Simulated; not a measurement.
Molecular dynamics of C$_{2}$H$_{8}$BN (part 1 of 5)

The run: molecular dynamics of C$_{2}$H$_{8}$BN. Method and program: RKS CAM-B3LYP-D4/6-31G.

It belongs to a series of runs on one base structure; here: dynamics from the start. Figures and captions count atoms from 1; the log counts them from 0 in places.

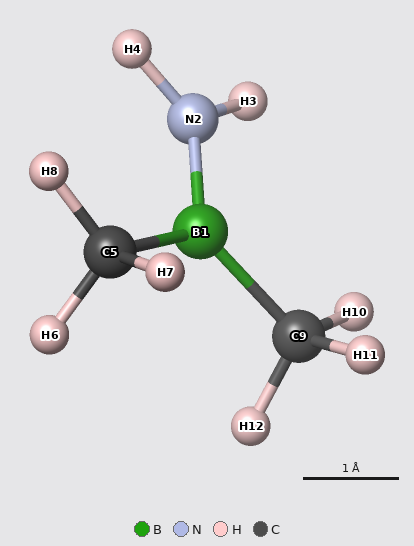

Figure 1. The input geometry (ball-and-stick view, seen at a tilt; atoms are numbered from 1 in the order of the input). Bond lengths as drawn: B–C 1.58 Å, B–N 1.40 Å, C–H 1.10 Å and H–N 1.01 Å.

Input file:
```yaml
crystal:
  periodic: [false, false, false]
  atoms:
    - { symbol: B, position_ang: [0.000941, -0.012377, 0.037914] }
    - { symbol: "N", position_ang: [0.0103, -0.112862, 1.437609] }
    - { symbol: H, position_ang: [-0.829083, -0.248311, 1.981265] }
    - { symbol: H, position_ang: [0.856704, -0.054626, 1.984204] }
    - { symbol: C, position_ang: [1.361915, 0.192364, -0.739329] }
    - { symbol: H, position_ang: [1.541386, -0.64641, -1.425695] }
    - { symbol: H, position_ang: [1.320276, 1.094082, -1.364633] }
    - { symbol: H, position_ang: [2.236253, 0.279374, -0.08346] }
    - { symbol: C, position_ang: [-1.370001, -0.107618, -0.742865] }
    - { symbol: H, position_ang: [-2.237375, -0.275183, -0.093297] }
    - { symbol: H, position_ang: [-1.5516, 0.813199, -1.313614] }
    - { symbol: H, position_ang: [-1.339715, -0.921732, -1.479597] }
basis:
  gaussian: { orbitals: "6-31G" }
hamiltonian:
  xc: cam_b3lyp
  dispersion: d4
md:
  timestep: 1.0
  n_steps: 250
  ensemble: nve
  temperature: 300.0
  initial_velocities: maxwell_boltzmann
  seed: 704604
  masses: [{ species: H, mass: 2.014 }]
```

Machine: 1 thread of Arm Neoverse V2, 24 GiB of memory available, shared host.

Run as:
```bash
dft run input.yaml --threads 1 --pin off --max-ram 2048MiB --backend cpu --events-out ev --progress --plain --runs-dir out
```

Output:
```
Engine: dft, aarch64-unknown-linux-gnu
Functional definition: CAM-B3LYP
  parameter alpha = 0.19
  parameter beta = 0.46
  parameter omega = 0.33/bohr
  parameter ac = 0.81
  exchange = (1 - alpha - beta)*b88_x + beta*b88_x_sr(omega) + alpha*exact_x + beta*exact_x_lr(omega)
  correlation = (1 - ac)*vwn5_c + ac*lyp_c
824 factors; integrals over basis functions are off by at most 1.5e-4 eV
321 factors; integrals over basis functions are off by at most 3.8e-7 eV
mean field evaluation 1: about -4362.1511 eV, gradient 5.6e1 eV
mean field evaluation 2: about -4363.1573 eV, gradient 5.2e1 eV
mean field evaluation 4: about -4369.0686 eV, gradient 1.3e0 eV
mean field evaluation 8: about -4369.0673 eV, gradient 6.1e-3 eV
mean field -4369.06727273 eV, -160.5602608128 hartree, gradient 1.6e-5 eV, S^2 0.000000; 0 other end points of the search recorded, 0 dependent functions left out
the calculation of the forces begins
reference -4369.06736651 eV, -160.5602642591 hartree; 16, 16 occupied and 36, 36 virtual orbitals, 824 factors
md step     0: t =     0.00 fs  T =   300.0 K  F+E_penalty+E_count = -4369.21743982 eV  E_kin = 0.387780 eV  conserved = -4368.82965982 eV  (22 SCF iters)
these checks for a lower state are left out or cut short: starts, cluster_reference, orbital_swaps, neighbouring_geometries, increment
824 factors; integrals over basis functions are off by at most 1.5e-4 eV
321 factors; integrals over basis functions are off by at most 3.8e-7 eV
mean field evaluation 16: about -4369.0422 eV, gradient 4.5e-2 eV
mean field -4369.04221561 eV, -160.5593399805 hartree, gradient 2.7e-5 eV, S^2 0.000000; 0 other end points of the search recorded, 0 dependent functions left out
the calculation of the forces begins
reference -4369.04230908 eV, -160.5593434154 hartree; 16, 16 occupied and 36, 36 virtual orbitals, 824 factors
md step     1: t =     1.00 fs  T =   281.2 K  F+E_penalty+E_count = -4369.19256442 eV  E_kin = 0.363448 eV  conserved = -4368.82911597 eV  (24 SCF iters, 3 dispersion substeps)
[... from here on the SCF iterations and repeated set-up lines of each step are left out, up to the last step ...]
md step     2: t =     2.00 fs  T =   232.3 K  F+E_penalty+E_count = -4369.12748991 eV  E_kin = 0.300245 eV  conserved = -4368.82724537 eV  (24 SCF iters, 3 dispersion substeps)
md step     3: t =     3.00 fs  T =   175.0 K  F+E_penalty+E_count = -4369.05139049 eV  E_kin = 0.226169 eV  conserved = -4368.82522172 eV  (25 SCF iters, 3 dispersion substeps)
md step     4: t =     4.00 fs  T =   132.2 K  F+E_penalty+E_count = -4368.99532223 eV  E_kin = 0.170936 eV  conserved = -4368.82438634 eV  (25 SCF iters, 3 dispersion substeps)
md step     5: t =     5.00 fs  T =   114.2 K  F+E_penalty+E_count = -4368.97251973 eV  E_kin = 0.147576 eV  conserved = -4368.82494378 eV  (25 SCF iters, 3 dispersion substeps)
md step     6: t =     6.00 fs  T =   115.4 K  F+E_penalty+E_count = -4368.97510461 eV  E_kin = 0.149138 eV  conserved = -4368.82596693 eV  (25 SCF iters, 3 dispersion substeps)
md step     7: t =     7.00 fs  T =   124.4 K  F+E_penalty+E_count = -4368.98736411 eV  E_kin = 0.160803 eV  conserved = -4368.82656107 eV  (23 SCF iters, 3 dispersion substeps)
md step     8: t =     8.00 fs  T =   133.7 K  F+E_penalty+E_count = -4368.99938952 eV  E_kin = 0.172840 eV  conserved = -4368.82654935 eV  (24 SCF iters, 3 dispersion substeps)
md step     9: t =     9.00 fs  T =   142.4 K  F+E_penalty+E_count = -4369.01038658 eV  E_kin = 0.184091 eV  conserved = -4368.82629608 eV  (24 SCF iters, 3 dispersion substeps)
md step    10: t =    10.00 fs  T =   152.7 K  F+E_penalty+E_count = -4369.02354670 eV  E_kin = 0.197332 eV  conserved = -4368.82621515 eV  (24 SCF iters, 3 dispersion substeps)
md step    11: t =    11.00 fs  T =   165.1 K  F+E_penalty+E_count = -4369.03977957 eV  E_kin = 0.213348 eV  conserved = -4368.82643109 eV  (24 SCF iters, 3 dispersion substeps)
md step    12: t =    12.00 fs  T =   177.0 K  F+E_penalty+E_count = -4369.05555360 eV  E_kin = 0.228731 eV  conserved = -4368.82682223 eV  (24 SCF iters, 3 dispersion substeps)
md step    13: t =    13.00 fs  T =   183.6 K  F+E_penalty+E_count = -4369.06457369 eV  E_kin = 0.237347 eV  conserved = -4368.82722634 eV  (24 SCF iters, 3 dispersion substeps)
md step    14: t =    14.00 fs  T =   180.3 K  F+E_penalty+E_count = -4369.06051493 eV  E_kin = 0.233057 eV  conserved = -4368.82745807 eV  (24 SCF iters, 3 dispersion substeps)
md step    15: t =    15.00 fs  T =   164.8 K  F+E_penalty+E_count = -4369.04025906 eV  E_kin = 0.213022 eV  conserved = -4368.82723666 eV  (24 SCF iters, 3 dispersion substeps)
md step    16: t =    16.00 fs  T =   140.6 K  F+E_penalty+E_count = -4369.00811986 eV  E_kin = 0.181739 eV  conserved = -4368.82638108 eV  (24 SCF iters, 3 dispersion substeps)
md step    17: t =    17.00 fs  T =   118.1 K  F+E_penalty+E_count = -4368.97788425 eV  E_kin = 0.152628 eV  conserved = -4368.82525656 eV  (25 SCF iters, 3 dispersion substeps)
md step    18: t =    18.00 fs  T =   109.8 K  F+E_penalty+E_count = -4368.96668492 eV  E_kin = 0.141926 eV  conserved = -4368.82475897 eV  (24 SCF iters, 3 dispersion substeps)
md step    19: t =    19.00 fs  T =   121.1 K  F+E_penalty+E_count = -4368.98188067 eV  E_kin = 0.156495 eV  conserved = -4368.82538594 eV  (24 SCF iters, 3 dispersion substeps)
md step    20: t =    20.00 fs  T =   145.0 K  F+E_penalty+E_count = -4369.01406462 eV  E_kin = 0.187476 eV  conserved = -4368.82658848 eV  (24 SCF iters, 3 dispersion substeps)
md step    21: t =    21.00 fs  T =   168.1 K  F+E_penalty+E_count = -4369.04482835 eV  E_kin = 0.217342 eV  conserved = -4368.82748598 eV  (24 SCF iters, 3 dispersion substeps)
md step    22: t =    22.00 fs  T =   179.5 K  F+E_penalty+E_count = -4369.05974784 eV  E_kin = 0.232019 eV  conserved = -4368.82772922 eV  (24 SCF iters, 3 dispersion substeps)
md step    23: t =    23.00 fs  T =   175.6 K  F+E_penalty+E_count = -4369.05442035 eV  E_kin = 0.227016 eV  conserved = -4368.82740454 eV  (24 SCF iters, 3 dispersion substeps)
md step    24: t =    24.00 fs  T =   160.2 K  F+E_penalty+E_count = -4369.03377777 eV  E_kin = 0.207093 eV  conserved = -4368.82668430 eV  (24 SCF iters, 3 dispersion substeps)
md step    25: t =    25.00 fs  T =   141.9 K  F+E_penalty+E_count = -4369.00926942 eV  E_kin = 0.183446 eV  conserved = -4368.82582293 eV  (24 SCF iters, 3 dispersion substeps)
md step    26: t =    26.00 fs  T =   131.0 K  F+E_penalty+E_count = -4368.99451493 eV  E_kin = 0.169311 eV  conserved = -4368.82520353 eV  (24 SCF iters, 3 dispersion substeps)
md step    27: t =    27.00 fs  T =   134.6 K  F+E_penalty+E_count = -4368.99917407 eV  E_kin = 0.173978 eV  conserved = -4368.82519654 eV  (24 SCF iters, 3 dispersion substeps)
md step    28: t =    28.00 fs  T =   152.7 K  F+E_penalty+E_count = -4369.02328307 eV  E_kin = 0.197367 eV  conserved = -4368.82591632 eV  (25 SCF iters, 3 dispersion substeps)
md step    29: t =    29.00 fs  T =   177.0 K  F+E_penalty+E_count = -4369.05577695 eV  E_kin = 0.228751 eV  conserved = -4368.82702598 eV  (24 SCF iters, 3 dispersion substeps)
md step    30: t =    30.00 fs  T =   195.1 K  F+E_penalty+E_count = -4369.07995060 eV  E_kin = 0.252152 eV  conserved = -4368.82779905 eV  (24 SCF iters, 3 dispersion substeps)
md step    31: t =    31.00 fs  T =   198.7 K  F+E_penalty+E_count = -4369.08441931 eV  E_kin = 0.256781 eV  conserved = -4368.82763794 eV  (24 SCF iters, 3 dispersion substeps)
md step    32: t =    32.00 fs  T =   189.4 K  F+E_penalty+E_count = -4369.07158192 eV  E_kin = 0.244815 eV  conserved = -4368.82676686 eV  (24 SCF iters, 3 dispersion substeps)
md step    33: t =    33.00 fs  T =   176.2 K  F+E_penalty+E_count = -4369.05394394 eV  E_kin = 0.227783 eV  conserved = -4368.82616081 eV  (24 SCF iters, 3 dispersion substeps)
md step    34: t =    34.00 fs  T =   165.3 K  F+E_penalty+E_count = -4369.04011625 eV  E_kin = 0.213716 eV  conserved = -4368.82640012 eV  (24 SCF iters, 3 dispersion substeps)
md step    35: t =    35.00 fs  T =   154.4 K  F+E_penalty+E_count = -4369.02657727 eV  E_kin = 0.199607 eV  conserved = -4368.82697069 eV  (24 SCF iters, 3 dispersion substeps)
md step    36: t =    36.00 fs  T =   137.5 K  F+E_penalty+E_count = -4369.00481732 eV  E_kin = 0.177776 eV  conserved = -4368.82704123 eV  (24 SCF iters, 3 dispersion substeps)
md step    37: t =    37.00 fs  T =   113.8 K  F+E_penalty+E_count = -4368.97345142 eV  E_kin = 0.147040 eV  conserved = -4368.82641147 eV  (24 SCF iters, 3 dispersion substeps)
md step    38: t =    38.00 fs  T =    89.9 K  F+E_penalty+E_count = -4368.94168471 eV  E_kin = 0.116194 eV  conserved = -4368.82549053 eV  (24 SCF iters, 3 dispersion substeps)
md step    39: t =    39.00 fs  T =    76.4 K  F+E_penalty+E_count = -4368.92352967 eV  E_kin = 0.098737 eV  conserved = -4368.82479316 eV  (25 SCF iters, 3 dispersion substeps)
md step    40: t =    40.00 fs  T =    81.4 K  F+E_penalty+E_count = -4368.92980692 eV  E_kin = 0.105157 eV  conserved = -4368.82464948 eV  (25 SCF iters, 3 dispersion substeps)
md step    41: t =    41.00 fs  T =   106.4 K  F+E_penalty+E_count = -4368.96272881 eV  E_kin = 0.137570 eV  conserved = -4368.82515866 eV  (25 SCF iters, 3 dispersion substeps)
md step    42: t =    42.00 fs  T =   145.5 K  F+E_penalty+E_count = -4369.01426984 eV  E_kin = 0.188089 eV  conserved = -4368.82618078 eV  (25 SCF iters, 3 dispersion substeps)
md step    43: t =    43.00 fs  T =   186.6 K  F+E_penalty+E_count = -4369.06856373 eV  E_kin = 0.241242 eV  conserved = -4368.82732165 eV  (23 SCF iters, 3 dispersion substeps)
md step    44: t =    44.00 fs  T =   216.8 K  F+E_penalty+E_count = -4369.10826738 eV  E_kin = 0.280220 eV  conserved = -4368.82804701 eV  (24 SCF iters, 3 dispersion substeps)
md step    45: t =    45.00 fs  T =   228.0 K  F+E_penalty+E_count = -4369.12273892 eV  E_kin = 0.294720 eV  conserved = -4368.82801906 eV  (24 SCF iters, 3 dispersion substeps)
md step    46: t =    46.00 fs  T =   220.8 K  F+E_penalty+E_count = -4369.11284801 eV  E_kin = 0.285417 eV  conserved = -4368.82743066 eV  (24 SCF iters, 3 dispersion substeps)
md step    47: t =    47.00 fs  T =   201.9 K  F+E_penalty+E_count = -4369.08783263 eV  E_kin = 0.260967 eV  conserved = -4368.82686595 eV  (24 SCF iters, 3 dispersion substeps)
md step    48: t =    48.00 fs  T =   178.0 K  F+E_penalty+E_count = -4369.05670085 eV  E_kin = 0.230050 eV  conserved = -4368.82665070 eV  (23 SCF iters, 3 dispersion substeps)
md step    49: t =    49.00 fs  T =   152.4 K  F+E_penalty+E_count = -4369.02347285 eV  E_kin = 0.196966 eV  conserved = -4368.82650655 eV  (23 SCF iters, 3 dispersion substeps)
md step    50: t =    50.00 fs  T =   127.6 K  F+E_penalty+E_count = -4368.99093420 eV  E_kin = 0.164878 eV  conserved = -4368.82605655 eV  (24 SCF iters, 3 dispersion substeps)
md step    51: t =    51.00 fs  T =   108.7 K  F+E_penalty+E_count = -4368.96589885 eV  E_kin = 0.140473 eV  conserved = -4368.82542629 eV  (24 SCF iters, 3 dispersion substeps)
md step    52: t =    52.00 fs  T =   102.5 K  F+E_penalty+E_count = -4368.95755760 eV  E_kin = 0.132452 eV  conserved = -4368.82510518 eV  (24 SCF iters, 3 dispersion substeps)
md step    53: t =    53.00 fs  T =   112.3 K  F+E_penalty+E_count = -4368.97052007 eV  E_kin = 0.145129 eV  conserved = -4368.82539136 eV  (24 SCF iters, 3 dispersion substeps)
md step    54: t =    54.00 fs  T =   134.8 K  F+E_penalty+E_count = -4369.00035075 eV  E_kin = 0.174223 eV  conserved = -4368.82612801 eV  (24 SCF iters, 3 dispersion substeps)
md step    55: t =    55.00 fs  T =   161.5 K  F+E_penalty+E_count = -4369.03567341 eV  E_kin = 0.208771 eV  conserved = -4368.82690282 eV  (23 SCF iters, 3 dispersion substeps)
md step    56: t =    56.00 fs  T =   183.2 K  F+E_penalty+E_count = -4369.06424094 eV  E_kin = 0.236842 eV  conserved = -4368.82739944 eV  (23 SCF iters, 3 dispersion substeps)
md step    57: t =    57.00 fs  T =   193.6 K  F+E_penalty+E_count = -4369.07783971 eV  E_kin = 0.250274 eV  conserved = -4368.82756555 eV  (24 SCF iters, 3 dispersion substeps)
md step    58: t =    58.00 fs  T =   190.3 K  F+E_penalty+E_count = -4369.07347135 eV  E_kin = 0.245999 eV  conserved = -4368.82747191 eV  (24 SCF iters, 3 dispersion substeps)
md step    59: t =    59.00 fs  T =   174.5 K  F+E_penalty+E_count = -4369.05263443 eV  E_kin = 0.225540 eV  conserved = -4368.82709444 eV  (24 SCF iters, 3 dispersion substeps)
md step    60: t =    60.00 fs  T =   151.0 K  F+E_penalty+E_count = -4369.02155821 eV  E_kin = 0.195154 eV  conserved = -4368.82640462 eV  (24 SCF iters, 3 dispersion substeps)
md step    61: t =    61.00 fs  T =   127.9 K  F+E_penalty+E_count = -4368.99106148 eV  E_kin = 0.165373 eV  conserved = -4368.82568888 eV  (24 SCF iters, 3 dispersion substeps)
md step    62: t =    62.00 fs  T =   113.4 K  F+E_penalty+E_count = -4368.97199070 eV  E_kin = 0.146542 eV  conserved = -4368.82544884 eV  (25 SCF iters, 3 dispersion substeps)
md step    63: t =    63.00 fs  T =   110.1 K  F+E_penalty+E_count = -4368.96807563 eV  E_kin = 0.142288 eV  conserved = -4368.82578804 eV  (25 SCF iters, 3 dispersion substeps)
md step    64: t =    64.00 fs  T =   114.7 K  F+E_penalty+E_count = -4368.97454200 eV  E_kin = 0.148303 eV  conserved = -4368.82623948 eV  (24 SCF iters, 3 dispersion substeps)
md step    65: t =    65.00 fs  T =   122.4 K  F+E_penalty+E_count = -4368.98464341 eV  E_kin = 0.158244 eV  conserved = -4368.82639957 eV  (24 SCF iters, 3 dispersion substeps)
md step    66: t =    66.00 fs  T =   130.8 K  F+E_penalty+E_count = -4368.99550225 eV  E_kin = 0.169120 eV  conserved = -4368.82638205 eV  (24 SCF iters, 3 dispersion substeps)
md step    67: t =    67.00 fs  T =   139.5 K  F+E_penalty+E_count = -4369.00685280 eV  E_kin = 0.180353 eV  conserved = -4368.82649998 eV  (23 SCF iters, 3 dispersion substeps)
md step    68: t =    68.00 fs  T =   147.0 K  F+E_penalty+E_count = -4369.01677280 eV  E_kin = 0.189987 eV  conserved = -4368.82678567 eV  (24 SCF iters, 3 dispersion substeps)
md step    69: t =    69.00 fs  T =   150.2 K  F+E_penalty+E_count = -4369.02112199 eV  E_kin = 0.194132 eV  conserved = -4368.82698954 eV  (24 SCF iters, 3 dispersion substeps)
md step    70: t =    70.00 fs  T =   147.1 K  F+E_penalty+E_count = -4369.01701229 eV  E_kin = 0.190109 eV  conserved = -4368.82690285 eV  (24 SCF iters, 3 dispersion substeps)
md step    71: t =    71.00 fs  T =   138.8 K  F+E_penalty+E_count = -4369.00590977 eV  E_kin = 0.179380 eV  conserved = -4368.82652991 eV  (24 SCF iters, 3 dispersion substeps)
md step    72: t =    72.00 fs  T =   129.7 K  F+E_penalty+E_count = -4368.99371158 eV  E_kin = 0.167689 eV  conserved = -4368.82602219 eV  (24 SCF iters, 3 dispersion substeps)
md step    73: t =    73.00 fs  T =   126.0 K  F+E_penalty+E_count = -4368.98848631 eV  E_kin = 0.162905 eV  conserved = -4368.82558111 eV  (23 SCF iters, 3 dispersion substeps)
md step    74: t =    74.00 fs  T =   132.9 K  F+E_penalty+E_count = -4368.99724994 eV  E_kin = 0.171826 eV  conserved = -4368.82542435 eV  (25 SCF iters, 3 dispersion substeps)
md step    75: t =    75.00 fs  T =   152.2 K  F+E_penalty+E_count = -4369.02243513 eV  E_kin = 0.196690 eV  conserved = -4368.82574474 eV  (25 SCF iters, 3 dispersion substeps)
md step    76: t =    76.00 fs  T =   179.7 K  F+E_penalty+E_count = -4369.05887270 eV  E_kin = 0.232290 eV  conserved = -4368.82658231 eV  (25 SCF iters, 3 dispersion substeps)
md step    77: t =    77.00 fs  T =   205.6 K  F+E_penalty+E_count = -4369.09339281 eV  E_kin = 0.265762 eV  conserved = -4368.82763089 eV  (25 SCF iters, 3 dispersion substeps)
md step    78: t =    78.00 fs  T =   217.7 K  F+E_penalty+E_count = -4369.10973636 eV  E_kin = 0.281463 eV  conserved = -4368.82827295 eV  (24 SCF iters, 3 dispersion substeps)
md step    79: t =    79.00 fs  T =   208.7 K  F+E_penalty+E_count = -4369.09784414 eV  E_kin = 0.269797 eV  conserved = -4368.82804762 eV  (23 SCF iters, 3 dispersion substeps)
md step    80: t =    80.00 fs  T =   180.7 K  F+E_penalty+E_count = -4369.06066497 eV  E_kin = 0.233559 eV  conserved = -4368.82710595 eV  (24 SCF iters, 3 dispersion substeps)
md step    81: t =    81.00 fs  T =   143.8 K  F+E_penalty+E_count = -4369.01200142 eV  E_kin = 0.185918 eV  conserved = -4368.82608301 eV  (24 SCF iters, 3 dispersion substeps)
md step    82: t =    82.00 fs  T =   109.6 K  F+E_penalty+E_count = -4368.96722973 eV  E_kin = 0.141728 eV  conserved = -4368.82550181 eV  (24 SCF iters, 3 dispersion substeps)
md step    83: t =    83.00 fs  T =    85.1 K  F+E_penalty+E_count = -4368.93544320 eV  E_kin = 0.110062 eV  conserved = -4368.82538103 eV  (24 SCF iters, 3 dispersion substeps)
md step    84: t =    84.00 fs  T =    72.2 K  F+E_penalty+E_count = -4368.91880444 eV  E_kin = 0.093379 eV  conserved = -4368.82542498 eV  (25 SCF iters, 3 dispersion substeps)
md step    85: t =    85.00 fs  T =    70.6 K  F+E_penalty+E_count = -4368.91665214 eV  E_kin = 0.091199 eV  conserved = -4368.82545268 eV  (25 SCF iters, 3 dispersion substeps)
md step    86: t =    86.00 fs  T =    79.5 K  F+E_penalty+E_count = -4368.92827167 eV  E_kin = 0.102740 eV  conserved = -4368.82553213 eV  (24 SCF iters, 3 dispersion substeps)
md step    87: t =    87.00 fs  T =    97.8 K  F+E_penalty+E_count = -4368.95219949 eV  E_kin = 0.126437 eV  conserved = -4368.82576243 eV  (24 SCF iters, 3 dispersion substeps)
md step    88: t =    88.00 fs  T =   122.9 K  F+E_penalty+E_count = -4368.98490796 eV  E_kin = 0.158809 eV  conserved = -4368.82609929 eV  (24 SCF iters, 3 dispersion substeps)
md step    89: t =    89.00 fs  T =   150.7 K  F+E_penalty+E_count = -4369.02127875 eV  E_kin = 0.194805 eV  conserved = -4368.82647418 eV  (24 SCF iters, 3 dispersion substeps)
md step    90: t =    90.00 fs  T =   176.7 K  F+E_penalty+E_count = -4369.05540158 eV  E_kin = 0.228454 eV  conserved = -4368.82694750 eV  (24 SCF iters, 3 dispersion substeps)
md step    91: t =    91.00 fs  T =   195.1 K  F+E_penalty+E_count = -4369.07980256 eV  E_kin = 0.252241 eV  conserved = -4368.82756184 eV  (24 SCF iters, 3 dispersion substeps)
md step    92: t =    92.00 fs  T =   198.9 K  F+E_penalty+E_count = -4369.08521510 eV  E_kin = 0.257152 eV  conserved = -4368.82806298 eV  (24 SCF iters, 3 dispersion substeps)
md step    93: t =    93.00 fs  T =   183.0 K  F+E_penalty+E_count = -4369.06458048 eV  E_kin = 0.236604 eV  conserved = -4368.82797667 eV  (24 SCF iters, 3 dispersion substeps)
md step    94: t =    94.00 fs  T =   149.2 K  F+E_penalty+E_count = -4369.01994346 eV  E_kin = 0.192861 eV  conserved = -4368.82708223 eV  (24 SCF iters, 3 dispersion substeps)
md step    95: t =    95.00 fs  T =   108.1 K  F+E_penalty+E_count = -4368.96546365 eV  E_kin = 0.139720 eV  conserved = -4368.82574356 eV  (24 SCF iters, 3 dispersion substeps)
md step    96: t =    96.00 fs  T =    75.2 K  F+E_penalty+E_count = -4368.92187334 eV  E_kin = 0.097193 eV  conserved = -4368.82468016 eV  (25 SCF iters, 3 dispersion substeps)
md step    97: t =    97.00 fs  T =    62.9 K  F+E_penalty+E_count = -4368.90569759 eV  E_kin = 0.081282 eV  conserved = -4368.82441521 eV  (25 SCF iters, 3 dispersion substeps)
md step    98: t =    98.00 fs  T =    74.4 K  F+E_penalty+E_count = -4368.92120780 eV  E_kin = 0.096228 eV  conserved = -4368.82497977 eV  (23 SCF iters, 3 dispersion substeps)
md step    99: t =    99.00 fs  T =   103.4 K  F+E_penalty+E_count = -4368.95970456 eV  E_kin = 0.133690 eV  conserved = -4368.82601461 eV  (24 SCF iters, 3 dispersion substeps)
md step   100: t =   100.00 fs  T =   137.7 K  F+E_penalty+E_count = -4369.00500897 eV  E_kin = 0.178015 eV  conserved = -4368.82699352 eV  (23 SCF iters, 3 dispersion substeps)
md step   101: t =   101.00 fs  T =   165.7 K  F+E_penalty+E_count = -4369.04170461 eV  E_kin = 0.214235 eV  conserved = -4368.82746990 eV  (25 SCF iters, 3 dispersion substeps)
md step   102: t =   102.00 fs  T =   181.6 K  F+E_penalty+E_count = -4369.06208447 eV  E_kin = 0.234761 eV  conserved = -4368.82732323 eV  (24 SCF iters, 3 dispersion substeps)
```

Run time: the CAM-B3LYP-D4/6-31G dynamics run behind this (12 atoms in its input) needed 8.7 min of wall time on one thread of Arm Neoverse V2. The machine was shared, so the time is rough. The program was a development build.
